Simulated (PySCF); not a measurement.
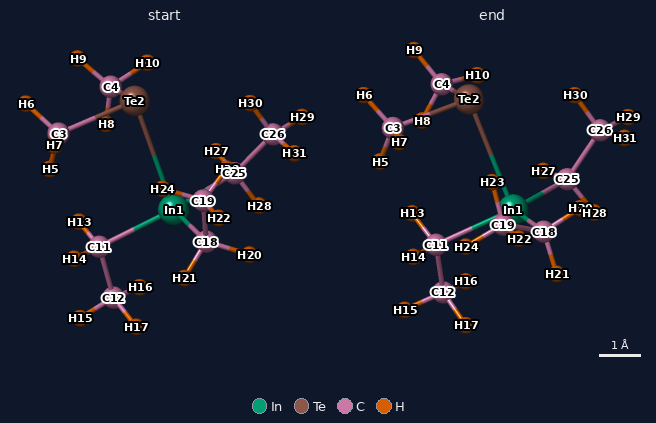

The structure of C$_{8}$H$_{21}$InTe before (left) and after (right) a relaxation, at one scale.

A ball-and-stick model, seen at a tilt.

The start comes from GFN2-xTB. Its atoms were then displaced at random by about 0.03 Å.

The calculation used PySCF 2.14.0, density-fitted response routines, PBE0-D3(BJ)/def2-SVP geometry optimisation, gas phase. 

### What changed between the two?

Over 29 geometry steps the energy falls by 1.305 eV. H23 moves most after the best rigid fit: 1.66 Å. By element the largest moves are H 1.66 Å, C 0.93 Å, In 0.33 Å, Te 0.22 Å. Some distances before and after: In1–C18 2.396 → 2.198 Å, C11–H13 1.009 → 1.104 Å, C4–H10 1.170 → 1.098 Å, C25–C26 1.593 → 1.523 Å. Bond angles that change, for instance: In1–Te2–C4 84.2° → 92.5°, H8–C4–H9 119.3° → 111.1°, C25–C26–H29 106.3° → 112.9°. Among other motions, groups turn about In1–C18 by about 55°.

Run time: the PBE0-D3(BJ)/def2-SVP geometry optimisation behind this (31 atoms in its input) needed 9.5 min of wall time on 2 threads of AMD EPYC 9R45, with a peak memory of 1.9 GiB. The host was shared with other jobs.
